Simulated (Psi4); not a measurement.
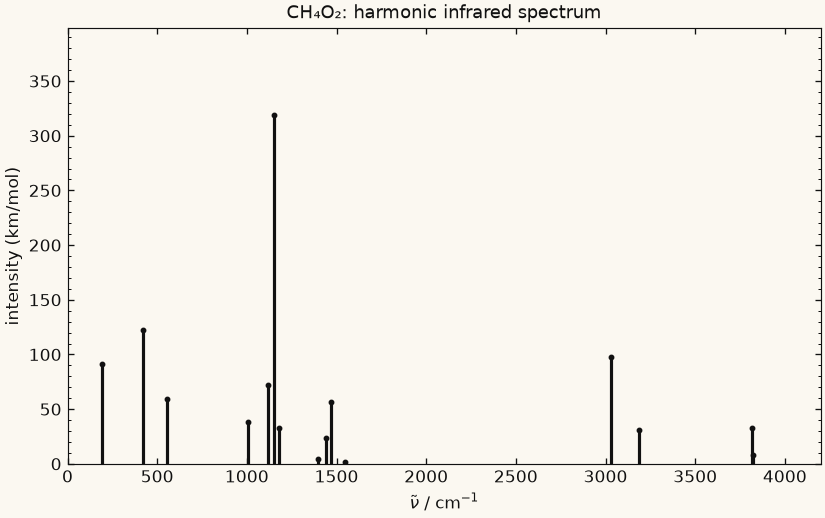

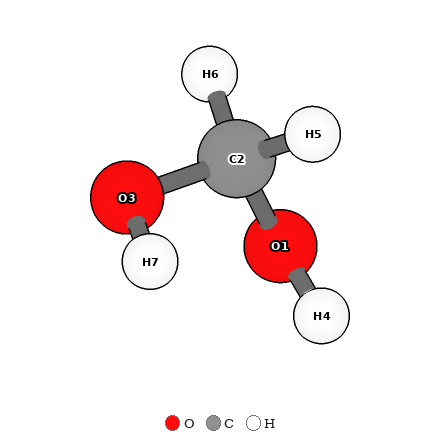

Infrared spectrum of CH₄O₂, SMILES OCO. Unscaled harmonic wavenumbers and double-harmonic intensities, M06-2X/6-31G(d), Psi4 1.11, at a geometry relaxed at this level, isolated molecule.

> Which lines are the most intense?

1150.4 cm⁻¹ (318.7 km/mol), 420.6 cm⁻¹ (122.6 km/mol) and 3031.4 cm⁻¹ (97.7 km/mol).

> List the modes.

```csv
cm⁻¹,km/mol
192.7,91.5
420.6,122.6
554.5,59.0
1008.6,38.7
1115.7,72.4
1150.4,318.7
1179.1,33.0
1395.9,4.7
1440.8,24.0
1470.4,56.7
1546.1,1.9
3031.4,97.7
3187.3,31.4
3818.2,33.2
3820.5,7.9
```

Caveats: double-zeta basis.

Time and hardware: the Psi4 run behind this (7 atoms in its input) took 5.2 min of wall time on one thread of Intel Xeon Platinum 8259CL (Skylake/Cascade Lake). The host was shared with other jobs.
